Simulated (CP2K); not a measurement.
**CHBCl2N (SMILES [N]=CB(Cl)Cl) at PM6**

What is the vertical electron affinity of CHBCl2N at PM6? Input form: an ASE script.

The calculation is run with CP2K 2026.2.

## (1) The structure to begin with

CHBCl2N: 6 atoms, total charge 0, spin state doublet. SMILES: `[N]=CB(Cl)Cl`. The shape is that of a GFN2-xTB optimisation. This is one conformer, not always the lowest.

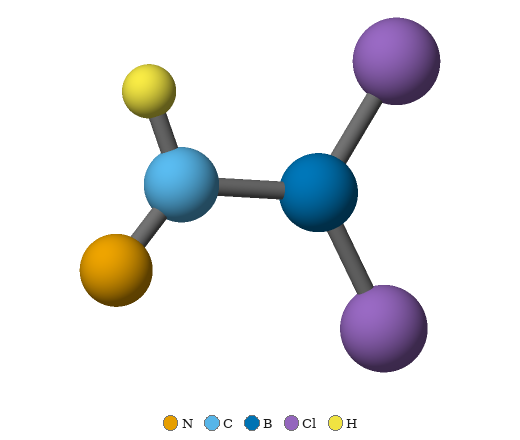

Viewed from a chosen angle; nitrogen amber, carbon blue, boron blue, chlorine purple, hydrogen yellow.

## (2) Energy and gradient at PM6

The input, molecule.xyz:

```xyz
6

N     -0.555530    -1.024250     1.493430
C     -0.194990    -0.037930     0.870280
B      0.149890     0.011990    -0.699060
Cl    -0.029530    -1.371740    -1.665500
Cl     0.701870     1.486220    -1.369830
H     -0.071720     0.935720     1.370680
```

The input, run.py:

```python
import numpy as np
from ase.io import read
from ase.calculators.cp2k import CP2K

atoms = read("molecule.xyz")
atoms.set_cell([17.3, 18.9, 19.2])
atoms.center()
template = """
&FORCE_EVAL
 METHOD Quickstep
 &DFT
  MULTIPLICITY 2
  LSD T
  &QS
   METHOD PM6
   EPS_DEFAULT 1.0E-10
   &SE
    &COULOMB
     CUTOFF [angstrom] 50
     RC_RANGE [angstrom] 0
    &END COULOMB
    &EXCHANGE
     CUTOFF [angstrom] 50
     RC_RANGE [angstrom] 0
    &END EXCHANGE
   &END SE
  &END QS
  ! no periodic images
  &POISSON
   PERIODIC NONE
   POISSON_SOLVER ANALYTIC
  &END POISSON
  ! self-consistent field
  &SCF
   SCF_GUESS ATOMIC
   EPS_SCF 1.0E-07
   MAX_SCF 150
   &DIAGONALIZATION
    ALGORITHM STANDARD
   &END DIAGONALIZATION
   &MIXING
    METHOD DIRECT_P_MIXING
    ALPHA 0.4
   &END MIXING
  &END SCF
  &PRINT
   &MOMENTS
    PERIODIC F
    REFERENCE COM
    MAX_MOMENT 1
   &END MOMENTS
   &MO ON
    ENERGIES T
    OCCUPATION_NUMBERS T
    NDIGITS 6
    &EACH
     QS_SCF 0
    &END EACH
    ADD_LAST NUMERIC
   &END MO
   &HIRSHFELD OFF
   &END HIRSHFELD
  &END PRINT
 &END DFT
 &SUBSYS
 &END SUBSYS
&END FORCE_EVAL
"""
calc = CP2K(command="cp2k.psmp -s", label="molecule", inp=template, basis_set=None, basis_set_file=None, potential_file=None, pseudo_potential=None, xc=None, cutoff=None, max_scf=None, charge=None, uks=False,
            force_eval_method=None, print_level="LOW", poisson_solver=None, stress_tensor=False)
atoms.calc = calc
e = atoms.get_potential_energy()
f = atoms.get_forces()
print(f"energy = {e:.6f} eV")
print("forces (eV/angstrom):")
for s, v in zip(atoms.get_chemical_symbols(), f):
    print(f"{s:2s} {v[0]:10.5f} {v[1]:10.5f} {v[2]:10.5f}")
```

The run is started by

```sh
$ OMP_NUM_THREADS=1 python run.py
```

What it wrote:

```text
energy = -879.883904 eV
forces (eV/angstrom):
N    -0.69085   -2.11259    0.94429
C     0.69603    1.74094   -1.34519
B    -0.22260   -0.06651    0.99844
Cl   -0.05606   -0.44372   -0.33648
Cl    0.14570    0.41047   -0.15188
H     0.12778    0.47141   -0.10917
```

molecule.out (excerpt; [...] marks lines left out):

```text
CP2K| version string:                                       CP2K version 2026.2
[...]
 GLOBAL| Method name                                                        CP2K
[...]
 GLOBAL| Run type                                                   ENERGY_FORCE
[...]
 *** WARNING in qs_kind_types.F:2264 :: Information provided in the input ***
 *** file regarding BASIS for KIND <N> will be ignored!                   ***
 *** WARNING in qs_kind_types.F:2264 :: Information provided in the input ***
 *** file regarding BASIS for KIND <C> will be ignored!                   ***
 *** WARNING in qs_kind_types.F:2264 :: Information provided in the input ***
 *** file regarding BASIS for KIND <B> will be ignored!                   ***
 *** WARNING in qs_kind_types.F:2264 :: Information provided in the input ***
 *** file regarding BASIS for KIND <Cl> will be ignored!                  ***
 *** WARNING in qs_kind_types.F:2264 :: Information provided in the input ***
[... 62 lines left out ...]
  Step     Update method      Time    Convergence         Total energy    Change
[...]
  *** SCF run converged in    30 steps ***
[...]
 SE_DIPOLE| Moment [Debye]         -0.63751614      -1.96289494       0.89950369
 SE_DIPOLE| Derivative [a.u.]       0.00000000       0.00000000       0.00000000
 ENERGY| Total FORCE_EVAL ( QS ) energy [hartree]            -32.335139911405903
[...]
```

It took 1.8 s on 1 thread of Intel Xeon Platinum 8488C (Sapphire Rapids), shared host; peak memory 0.19 GiB.

## (3) The singlet anion, same level

molecule.xyz is that of step 2.

The input, run.py:

```python
import numpy as np
from ase.io import read
from ase.calculators.cp2k import CP2K

atoms = read("molecule.xyz")
atoms.set_cell([17.3, 18.9, 19.2])
atoms.center()
inp = """
&FORCE_EVAL
    METHOD QS
    &DFT
        CHARGE -1
        &QS
            METHOD PM6
            EPS_DEFAULT 1.0E-10
            &SE
                &COULOMB
                    CUTOFF [angstrom] 50
                    RC_RANGE [angstrom] 0
                &END COULOMB
                &EXCHANGE
                    CUTOFF [angstrom] 50
                    RC_RANGE [angstrom] 0
                &END EXCHANGE
            &END SE
        &END QS
        # no periodic images
        &POISSON
            PERIODIC NONE
            POISSON_SOLVER ANALYTIC
        &END POISSON
        # self-consistent field
        &SCF
            SCF_GUESS ATOMIC
            EPS_SCF 1.0E-07
            MAX_SCF 100
            ADDED_MOS 2
            &DIAGONALIZATION
                ALGORITHM STANDARD
            &END DIAGONALIZATION
            &MIXING
                METHOD DIRECT_P_MIXING
                ALPHA 0.4
            &END MIXING
        &END SCF
        &PRINT
            &MOMENTS
                PERIODIC F
                REFERENCE COM
                MAX_MOMENT 1
            &END MOMENTS
            &MO ON
                ENERGIES T
                OCCUPATION_NUMBERS T
                NDIGITS 6
                &EACH
                    QS_SCF 0
                &END EACH
                ADD_LAST NUMERIC
            &END MO
            &HIRSHFELD OFF
            &END HIRSHFELD
        &END PRINT
    &END DFT
    &SUBSYS
    &END SUBSYS
&END FORCE_EVAL
"""
calc = CP2K(command="cp2k.psmp -s", label="qs", inp=inp, basis_set=None, basis_set_file=None, potential_file=None, pseudo_potential=None, xc=None, cutoff=None, max_scf=None, charge=None, uks=False,
            force_eval_method=None, print_level="LOW", poisson_solver=None, stress_tensor=False)
atoms.calc = calc
e = atoms.get_potential_energy()
f = atoms.get_forces()
print(f"energy = {e:.6f} eV")
print("forces (eV/angstrom):")
for s, v in zip(atoms.get_chemical_symbols(), f):
    print(f"{s:2s} {v[0]:10.5f} {v[1]:10.5f} {v[2]:10.5f}")
```

The run is started by

```sh
$ OMP_NUM_THREADS=1 python run.py
```

What it wrote:

```text
energy = -881.479985 eV
forces (eV/angstrom):
N    -0.17511   -1.05908   -0.34347
C    -0.28496    0.38065    1.79700
B    -0.46691   -0.21533    1.87572
Cl   -0.07587   -1.25407   -1.28605
Cl    0.66874    1.59042   -1.06118
H     0.33411    0.55741   -0.98202
```

qs.out (excerpt; [...] marks lines left out):

```text
CP2K| version string:                                       CP2K version 2026.2
[...]
 GLOBAL| Method name                                                        CP2K
[...]
 GLOBAL| Run type                                                   ENERGY_FORCE
[...]
 *** WARNING in qs_kind_types.F:2264 :: Information provided in the input ***
 *** file regarding BASIS for KIND <N> will be ignored!                   ***
 *** WARNING in qs_kind_types.F:2264 :: Information provided in the input ***
 *** file regarding BASIS for KIND <C> will be ignored!                   ***
 *** WARNING in qs_kind_types.F:2264 :: Information provided in the input ***
 *** file regarding BASIS for KIND <B> will be ignored!                   ***
 *** WARNING in qs_kind_types.F:2264 :: Information provided in the input ***
 *** file regarding BASIS for KIND <Cl> will be ignored!                  ***
 *** WARNING in qs_kind_types.F:2264 :: Information provided in the input ***
[... 55 lines left out ...]
  Step     Update method      Time    Convergence         Total energy    Change
[...]
  *** SCF run converged in    24 steps ***
[...]
 SE_DIPOLE| Moment [Debye]         -1.78534657      -2.93318022       5.25805533
 SE_DIPOLE| Derivative [a.u.]       0.00000000       0.00000000       0.00000000
 ENERGY| Total FORCE_EVAL ( QS ) energy [hartree]            -32.393794789003657
[...]
```

Run time: 1.7 s. Hardware: 1 thread of Intel Xeon Platinum 8488C (Sapphire Rapids), shared host; peak memory 0.19 GiB.

## (4) Results

Level: PM6.

| quantity | value |
| --- | --- |
| doublet CHBCl2N: total energy | -32.33514 Eh |
| doublet CHBCl2N: dipole moment | 2.25 D |
| doublet CHBCl2N: HOMO energy (highest over α and β) | -10.28 eV |
| doublet CHBCl2N: heat of formation | -3.7 kcal/mol |
| singlet anion: total energy | -32.39379 Eh |
| singlet anion: HOMO energy | -2.45 eV |
| singlet anion: LUMO energy | 4.26 eV |
| singlet anion: HOMO–LUMO gap | 6.71 eV |
| singlet anion: heat of formation | -40.5 kcal/mol |
| vertical electron affinity (to the singlet anion) | 1.596 eV |

In words: At fixed nuclei the extra electron is bound by 1.60 eV (37 kcal/mol). A minimal valence basis can't be trusted even for the sign of an electron affinity.
